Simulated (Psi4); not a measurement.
# CCSD/def2-SVPD run of C3H2O (2-cyclopropen-1-one)

Aim: the vertical singlet–triplet gap of C3H2O (2-cyclopropen-1-one) at CCSD/def2-SVPD, from 2 runs. 

The calculation is run with Psi4 1.11.

**1. The molecule**

C3H2O: 6 atoms, total charge 0, spin state singlet. SMILES: `O=c1cc1`. The coordinates come from a PBE0-D4/def2-TZVP relaxation.

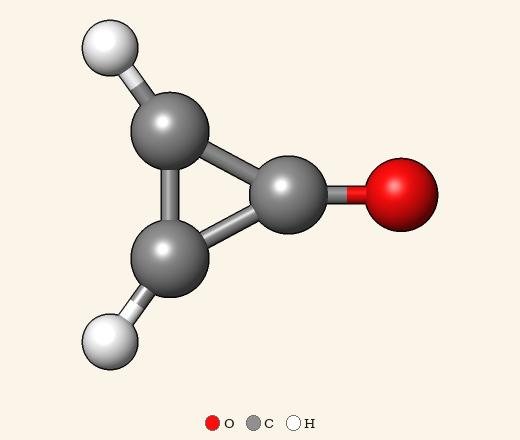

The structure, seen from a chosen angle (oxygen red, carbon grey, hydrogen white).

**2. A single-point energy at CCSD/def2-SVPD**

The input, calc.dat:

```
memory 2200 mb

molecule geom {
  0 1
  O     -0.019410    -1.860760     0.851810
  C     -0.008060    -0.772930     0.353820
  C      0.589100     0.229390    -0.462270
  C     -0.581400     0.509900     0.123850
  H      1.361720     0.623210    -1.110520
  H     -1.341940     1.271190     0.243330
  symmetry c1
}

set {
  puream true
  e_convergence 1e-09
  d_convergence 1e-08
  scf_type pk
  num_frozen_docc 4
}

E = energy('ccsd/def2-SVPD')
```

Launch:

```console
$ psi4 calc.dat calc.out -n 1
```

calc.out:

```text
[...]
  Running in c1 symmetry.
[...]
  Nuclear repulsion =   96.039462952023001
[...]
  Multiplicity = 1
[...]
  Nalpha       = 14
  Nbeta        = 14
[...]
    Number of basis functions: 99
[...]
   @RHF iter   1:  -189.31113390305379   -4.88762e-01   4.48436e-03 ADIIS/DIIS
[...]
   @RHF iter  12:  -189.39851030263557   -1.73372e-12   1.91635e-09 DIIS
[...]
    Orbital Energies [Eh]
    ---------------------
    Doubly Occupied:
       1A    -20.533422     2A    -11.366154     3A    -11.306104
       4A    -11.304445     5A     -1.370432     6A     -1.217098
       7A     -0.816566     8A     -0.790584     9A     -0.673048
      10A     -0.613636    11A     -0.587992    12A     -0.562677
      13A     -0.424117    14A     -0.396768
[...]
  @RHF Final Energy:  -189.39851030263557
   => Energetics <=
    Nuclear Repulsion Energy =             96.0394629520230012
    One-Electron Energy =                -446.9498634635864391
    Two-Electron Energy =                 161.5118902089278947
    Total Energy =                       -189.3985103026355716
[...]
 Multipole Moments:
 ------------------------------------------------------------------------------------
     Multipole            Electronic (a.u.)      Nuclear  (a.u.)        Total (a.u.)
 ------------------------------------------------------------------------------------
 L = 1.  Multiply by 2.5417464519 to convert [e a0] to [Debye]
 Dipole X            :         -0.0100933            0.0287115            0.0186182
 Dipole Y            :         -0.9667595            2.7504424            1.7836829
 Dipole Z            :          0.4425413           -1.2590672           -0.8165259
 Magnitude           :                                                    1.9617813
[...]
      * MP2 total energy                      = -189.972056021565038
[...]
      * CCSD total energy                     = -189.987889057095686
[...]
```

It took 20 s on 1 thread of Intel Xeon 6975P-C (Granite Rapids), shared host; peak memory 0.97 GiB.

**3. The triplet**

The input, input.dat:

```
memory 2200 mb

molecule system {
  0 3
  O     -0.019410    -1.860760     0.851810
  C     -0.008060    -0.772930     0.353820
  C      0.589100     0.229390    -0.462270
  C     -0.581400     0.509900     0.123850
  H      1.361720     0.623210    -1.110520
  H     -1.341940     1.271190     0.243330
  symmetry c1
  no_reorient
  no_com
}

set globals {
  basis def2-SVPD
  reference uhf
  puream true
  e_convergence 1e-09
  d_convergence 1e-08
  scf_type pk
  num_frozen_docc 4
  maxiter 100
}

energy('ccsd')
```

Launch:

```console
$ psi4 input.dat output.dat -n 1
```

output.dat:

```text
[...]
  Running in c1 symmetry.
[...]
  Nuclear repulsion =   96.039462952023001
[...]
  Multiplicity = 3
[...]
  Nalpha       = 15
  Nbeta        = 13
[...]
    Number of basis functions: 99
[...]
   @UHF iter   1:  -189.17013806611800   -3.47767e-01   3.84881e-03 DIIS/ADIIS
[...]
   @UHF iter  17:  -189.26937000813217   -4.71800e-12   6.96003e-09 DIIS
[...]
   @S^2 Observed:                2.110530373E+00
[...]
    Orbital Energies [Eh]
    ---------------------
    Alpha Occupied:
       1A    -20.702763     2A    -11.376765     3A    -11.259797
       4A    -11.258410     5A     -1.521891     6A     -1.217516
       7A     -0.832147     8A     -0.816968     9A     -0.744052
      10A     -0.740134    11A     -0.683756    12A     -0.549887
      13A     -0.526240    14A     -0.479532    15A     -0.231993
    Alpha Virtual:
      16A      0.099952    17A      0.115836    18A      0.119547
      19A      0.159903    20A      0.170337    21A      0.170767
      22A      0.174447    23A      0.226911    24A      0.270491
      25A      0.277668    26A      0.290379    27A      0.311518
[...]
  @UHF Final Energy:  -189.26937000813217
   => Energetics <=
    Nuclear Repulsion Energy =             96.0394629520230012
    One-Electron Energy =                -446.1851069933560439
    Two-Electron Energy =                 160.8762740332009002
    Total Energy =                       -189.2693700081321708
  UHF NO Occupations:
  HONO-2 :   13  A 1.9668543
  HONO-1 :   14  A 1.0000000
[...]
 Multipole Moments:
 ------------------------------------------------------------------------------------
     Multipole            Electronic (a.u.)      Nuclear  (a.u.)        Total (a.u.)
 ------------------------------------------------------------------------------------
 L = 1.  Multiply by 2.5417464519 to convert [e a0] to [Debye]
 Dipole X            :          0.2629651           -0.2601397            0.0028254
 Dipole Y            :         25.2015638          -24.9321394            0.2694244
 Dipole Z            :        -11.5366945           11.4133600           -0.1233345
 Magnitude           :                                                    0.2963257
[...]
      * MP2 total energy                      = -189.800631455516992
[...]
      * CCSD total energy                     = -189.839186655188371
[...]
```

Run time: 56 s. Hardware: 1 thread of Intel Xeon 6975P-C (Granite Rapids), shared host; peak memory 1 GiB.

**4. What came out**

Level: CCSD/def2-SVPD, 4 core orbitals frozen.

```
                                                           quantity          value
                                              singlet: total energy  -189.98789 Eh
                       singlet: HOMO energy (Hartree–Fock orbitals)      -10.80 eV
                       singlet: LUMO energy (Hartree–Fock orbitals)        2.35 eV
                     singlet: HOMO–LUMO gap (Hartree–Fock orbitals)       13.15 eV
               singlet: correlation energy (4 core orbitals frozen)     -589.4 mEh
                                             singlet: T1 diagnostic          0.017
                                              triplet: total energy  -189.83919 Eh
triplet: HOMO energy (Hartree–Fock orbitals) (highest over α and β)       -6.31 eV
 triplet: LUMO energy (Hartree–Fock orbitals) (lowest over α and β)        0.32 eV
               triplet: correlation energy (4 core orbitals frozen)     -569.8 mEh
                         triplet: ⟨S²⟩ of the reference determinant          2.111
                                             triplet: T1 diagnostic          0.051
                   vertical energy of the triplet above the singlet       4.046 eV
```

At this shape the triplet lies 4.05 eV (93 kcal/mol) above the singlet. ⟨S²⟩ (triplet) is 2.11 where a pure triplet has 2.00: the reference is spin-contaminated. The T1 diagnostic (triplet) of 0.051 is above the customary mark for such species, so a single reference may not serve.
